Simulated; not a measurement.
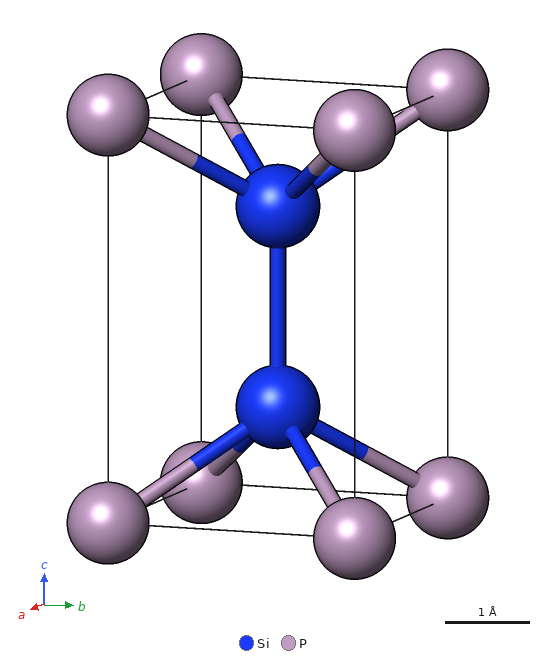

Drawn in the ball-and-stick manner and seen slightly off an axis. The wireframe shows the conventional unit cell. Cell: a = 3.16 Å, b = 3.16 Å, c = 4.96 Å, α = 90.00°, β = 90.00°, γ = 90.00°.

Its origin is a random cell made by a generator, so it need not be a real form of the compound. Earlier steps of the study may have refined or changed the cell and positions. The program was used for an electronic-structure calculation on it.

Question: What structure is drawn here?

Answer: Formula: Si$_{2}$P. Symmetry: P4/mmm (No. 123), primitive tetragonal lattice. The cell comprises 1 formula unit: 2 Si, 1 P. Counting atoms within bonding range gives coordination numbers of Si 6 and P 8.

Level of theory and settings: DFT PBE, scalar-relativistic, plane waves, PAW, a basis cut at 420 eV, k-mesh 14×14×10, Gaussian smearing of 0.1 eV, no spin polarisation.

Question: Does it come out as a metal, or with a gap?

Answer: A metal: bands cross the Fermi level.

Question: State the Bader charges by element.

Answer: Si +0.38 e; P -0.76 e.

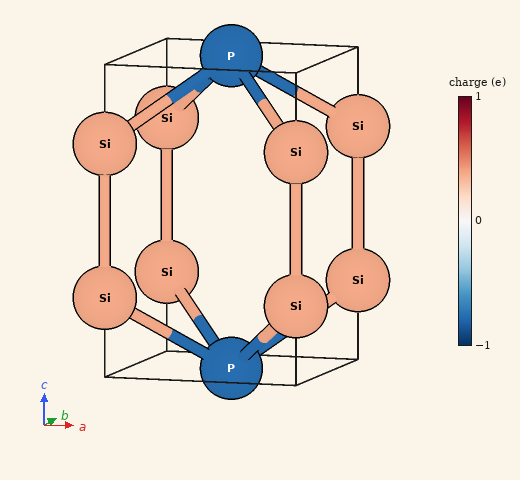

The atoms coloured by those charges. The run's cell of 3 atoms is drawn, so axes and origin can differ from the first picture.

Question: Is the structure in equilibrium?

Answer: Yes. All forces vanish to within 0.01 eV/Å. The pressure is 0.0 GPa, close to zero.

The PBE single point behind this (3 atoms in its input) needed 36 s of wall time on one thread of AMD EPYC 7R43 (Zen 3), with a peak memory of 0.47 GiB. Command: `dft run input.yaml --threads 1 --pin off --max-ram 2560MiB --backend cpu --events-out ev --progress --plain --runs-dir out`. The host was shared, so the time is rough. The program was a development build.
